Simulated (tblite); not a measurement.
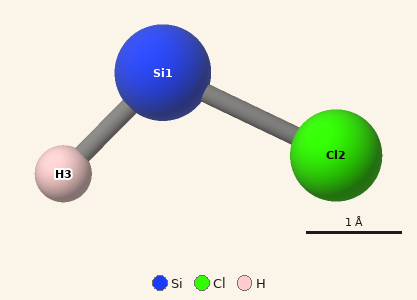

The input geometry (ball-and-stick view, seen on its broad side; atoms are numbered from 1 in the order of the input). Bond lengths as drawn: Cl–Si 2.04 Å and H–Si 1.50 Å.

Geometry relaxation of SiHCl (charge +1)

SiHCl, charge +1, multiplicity 2, SMILES [SiH]=[Cl+], computed with GFN2-xTB geometry optimisation, gas phase (tblite 0.8.0).

Input file:
```
{"job": {"kind": "relax", "xc": "GFN2-xTB", "basis": "xTB"}, "charge": 1, "multiplicity": 2}
Si    -0.098000    -0.009400    -0.018600
Cl     1.938400     0.113700     0.039200
H     -0.607600    -0.401800     1.332700
```

The first line tells a small driver script what to run in tblite; the rest is the geometry in Å.

Hardware: 1 CPU thread, shared host.

Command:
```bash
OMP_NUM_THREADS=1 python <driver script> task.json out
```

Log:
```
step      E/eV     max force
  0    -171.47686    2.056
  1    -171.56548    1.472
  2    -171.61191    1.549
  3    -171.63815    0.424
  4    -171.64887    0.448
  5    -171.72045    0.786
  6    -171.74321    0.473
  7    -171.74640    0.170
  8    -171.74739    0.055
  9    -171.74750    0.016
 10    -171.74751    0.002
```

Trajectory as extended XYZ (Å, eV, eV/Å), 11 frames, from step=0 to step=10:
```
3
Properties=species:S:1:pos:R:3:forces:R:3 step=0 energy=-171.47686
Si   -0.0980   -0.0094   -0.0186    1.8700  -0.0980   0.8490
Cl    1.9384    0.1137    0.0392   -1.6140  -0.0190  -0.3420
H    -0.6076   -0.4018    1.3327   -0.2560   0.1170  -0.5070
3
Properties=species:S:1:pos:R:3:forces:R:3 step=1 energy=-171.56548
Si   -0.0713   -0.0108   -0.0065    1.2570  -0.1150   0.7580
Cl    1.9154    0.1134    0.0343   -0.9680   0.0220  -0.3300
H    -0.6113   -0.4001    1.3255   -0.2890   0.0940  -0.4280
3
Properties=species:S:1:pos:R:3:forces:R:3 step=2 energy=-171.61191
Si   -0.0116   -0.0162    0.0291   -1.0980  -0.1940   0.4500
Cl    1.8691    0.1143    0.0188    1.5030   0.1880  -0.3240
H    -0.6247   -0.3957    1.3054   -0.4050   0.0060  -0.1260
3
Properties=species:S:1:pos:R:3:forces:R:3 step=3 energy=-171.63815
Si   -0.0325   -0.0167    0.0259    0.1640  -0.0890   0.3790
Cl    1.8907    0.1157    0.0191    0.2520   0.0970  -0.3020
H    -0.6255   -0.3965    1.3082   -0.4170  -0.0080  -0.0770
3
Properties=species:S:1:pos:R:3:forces:R:3 step=4 energy=-171.64887
Si   -0.0282   -0.0190    0.0355    0.2200  -0.0540   0.2620
Cl    1.8947    0.1177    0.0126    0.2260   0.0920  -0.2880
H    -0.6337   -0.3962    1.3052   -0.4460  -0.0370   0.0270
3
Properties=species:S:1:pos:R:3:forces:R:3 step=5 energy=-171.72045
Si    0.0236   -0.0396    0.1268    0.5890   0.1570  -0.4400
Cl    1.9394    0.1397   -0.0588   -0.0540   0.0240  -0.1040
H    -0.7302   -0.3975    1.2853   -0.5360  -0.1810   0.5450
3
Properties=species:S:1:pos:R:3:forces:R:3 step=6 energy=-171.74321
Si    0.0634   -0.0498    0.1755    0.3180   0.1100  -0.3330
Cl    1.9660    0.1532   -0.1032   -0.0940  -0.0130   0.0230
H    -0.7967   -0.4009    1.2811   -0.2240  -0.0970   0.3100
3
Properties=species:S:1:pos:R:3:forces:R:3 step=7 energy=-171.74640
Si    0.0700   -0.0493    0.1752    0.0560   0.0450  -0.1540
Cl    1.9673    0.1541   -0.1061    0.0240  -0.0020   0.0140
H    -0.8044   -0.4023    1.2842   -0.0800  -0.0430   0.1400
3
Properties=species:S:1:pos:R:3:forces:R:3 step=8 energy=-171.74739
Si    0.0678   -0.0472    0.1669   -0.0360   0.0050  -0.0290
Cl    1.9661    0.1529   -0.1019    0.0550   0.0050  -0.0040
H    -0.8011   -0.4032    1.2884   -0.0190  -0.0100   0.0330
3
Properties=species:S:1:pos:R:3:forces:R:3 step=9 energy=-171.74750
Si    0.0668   -0.0468    0.1648   -0.0160  -0.0010   0.0010
Cl    1.9671    0.1528   -0.1013    0.0150   0.0010  -0.0010
H    -0.8011   -0.4036    1.2898    0.0010   0.0000   0.0000
3
Properties=species:S:1:pos:R:3:forces:R:3 step=10 energy=-171.74751
Si    0.0664   -0.0467    0.1645   -0.0020   0.0000   0.0010
Cl    1.9673    0.1528   -0.1011    0.0010   0.0000   0.0000
H    -0.8009   -0.4036    1.2900    0.0010   0.0000  -0.0010
```

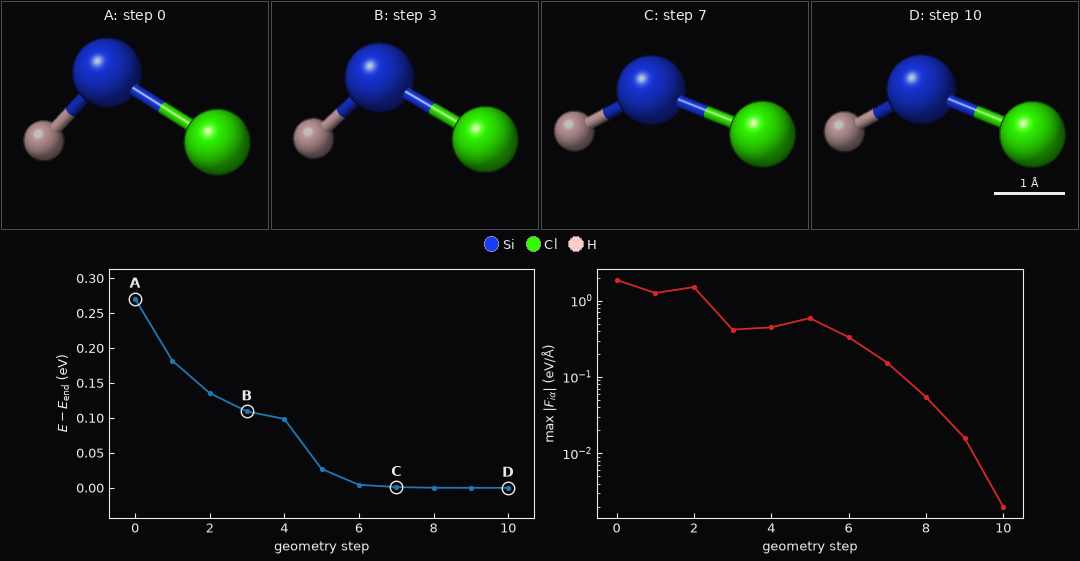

Frames of the relaxation (ball-and-stick view, seen at a tilt) above the curves, on which the letters mark them (steps are counted from 0).

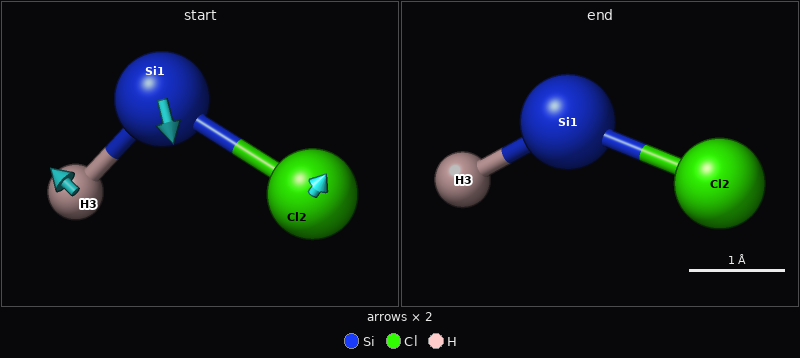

Before (left) and after (right) the relaxation, at one scale (ball-and-stick view, seen at a tilt). The teal arrows give the displacements, magnified 2 times. Over 10 geometry steps the energy falls by 0.271 eV. Largest force component: 1.9 eV/Å at the start, 0.002 eV/Å at the end. The largest move after the best rigid fit is that of Si1, 0.25 Å. Largest moves by element: Si 0.25 Å, H 0.20 Å, Cl 0.15 Å. Among the contacts that change: Si1–Cl2 2.041 → 1.930 Å, Si1–H3 1.497 → 1.465 Å. Among the angles that change: Cl2–Si1–H3 109.3° → 135.6°. (Atoms are counted from 1 in the order of the input.)

Key numbers:

```tsv
quantity	value
outcome	converged
total energy	−171.7475 eV
peak memory	0.4 GiB
```

The GFN2-xTB geometry optimisation behind this (3 atoms in its input) took 0.03 s of wall time on one thread of Intel Xeon at 2.8 GHz. The machine was shared, so the time is rough.
